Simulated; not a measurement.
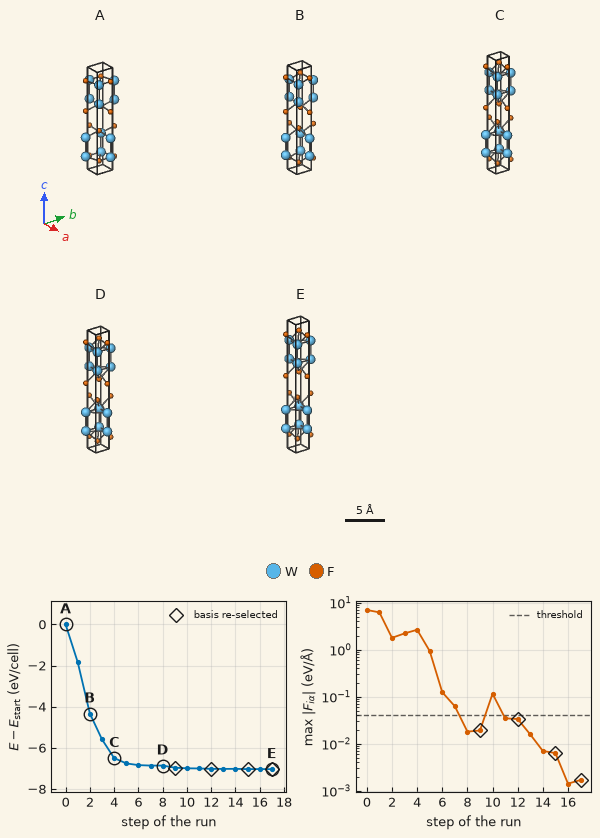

Frames of a relaxation of a crystal of WF (a generated structure, set up in P6_3/mmc) (coarse preliminary run), marked on the history of the run. A ball-and-stick model of the cell of the calculation, seen slightly off an axis.

These are results of an electronic-structure code, DFT PBE, scalar-relativistic, plane waves, PAW, not measurements. Set-up: plane-wave cutoff 420 eV; k-point mesh 6 × 6 × 2; occupations gaussian; smearing width 0.1 eV; no spin polarisation; cell and atoms relaxed; force threshold 0.04 eV/Å; at most 70 steps.

> What happens along the run?

After 13 accepted moves (17 points after the start) the energy has fallen by 7.035 eV per cell of the calculation. The largest force component goes from 7 to 0.0017 eV/Å. Pressure: 1.40 GPa at the start and 0.02 GPa at the end. At 4 points the geometry stayed and the basis and grid were re-selected for the new cell (energy shift of 0.101 eV per cell of the calculation at most each time). The largest moves relative to the cell, 0.34 Å, are those of W atoms. Largest moves by element: W 0.34 Å, F 0.24 Å. The volume changes by −7.5 %, with a = b 3.293 → 2.829 Å (−14.1 %), c 13.767 → 17.247 Å (+25.3 %). Some distances before and after: W–W 3.293 → 2.829 Å, F–W 2.047 → 2.232 Å, W–W 2.561 → 2.533 Å. Among the angles between lasting bonds that change: F–W–F 107.1° → 78.6°, W–F–W 107.1° → 78.6°, W–W–F 111.7° → 133.0°. The space group stays P6_3/mmc (No. 194). The run took 95 s on 1 thread of Arm Neoverse V2, with other jobs on the host, peak memory 0.41 GiB. Energy changes below include the shifts from bases selected anew. From step 0 to 2: F atoms move most (0.24 Å), volume −6.4 %, energy −4.331 eV per cell of the calculation. From step 2 to 4: F atoms move most (0.25 Å), volume −11.7 %, energy −2.165 eV per cell of the calculation. From step 4 to 8: F atoms move most (0.12 Å), volume +3.7 %, energy −0.365 eV per cell of the calculation. From step 8 to 17: F atoms move most (0.21 Å), volume +7.9 %, energy −0.174 eV per cell of the calculation.
